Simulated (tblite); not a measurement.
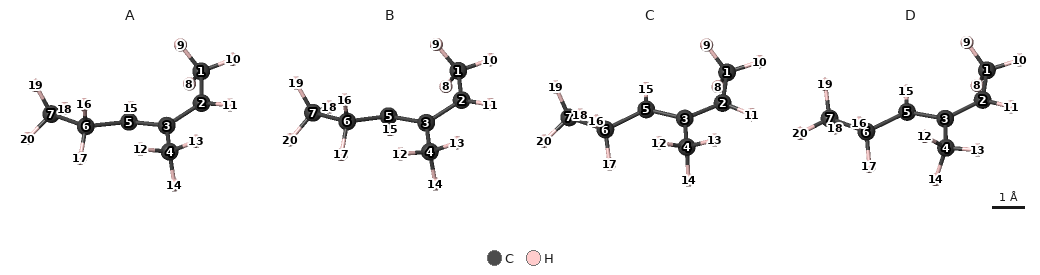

4 geometries from one relaxation of C7H13 (multiplicity 2), in shuffled order. The picture is a ball-and-stick view, seen from a free direction.

Computed with GFN2-xTB geometry optimisation, gas phase in tblite 0.8.0. 

Put them in the order of the run, from the start to the converged end.

Answer. B, A, C, D. They are steps 0, 20, 41, 117, at +26.1 kcal/mol, +7.44 kcal/mol, +1.75 kcal/mol relative to the last. Over 117 geometry steps the energy falls by 26.1 kcal/mol. The atom that moves furthest after the best rigid fit is H15 (1.26 Å). Largest moves by element: H 1.26 Å, C 0.34 Å. Near-neighbour distances that change, for instance: C3–C5 1.456 → 1.382 Å, C6–H17 1.126 → 1.097 Å, C4–H14 1.118 → 1.089 Å, C5–H15 1.102 → 1.078 Å. Among the angles between lasting bonds that change: C1–C2–C3 117.3° → 124.9°, C3–C5–C6 116.4° → 124.0°, C4–C3–C5 126.0° → 118.6°. Among other motions, groups turn about C6–C7 by about 55°, C3–C4 by about 20°.

The GFN2-xTB geometry optimisation behind this (20 atoms in its input) needed 0.71 s of wall time on one thread of Arm Neoverse V1, with a peak memory of 0.18 GiB. The host was shared, so the time is rough.
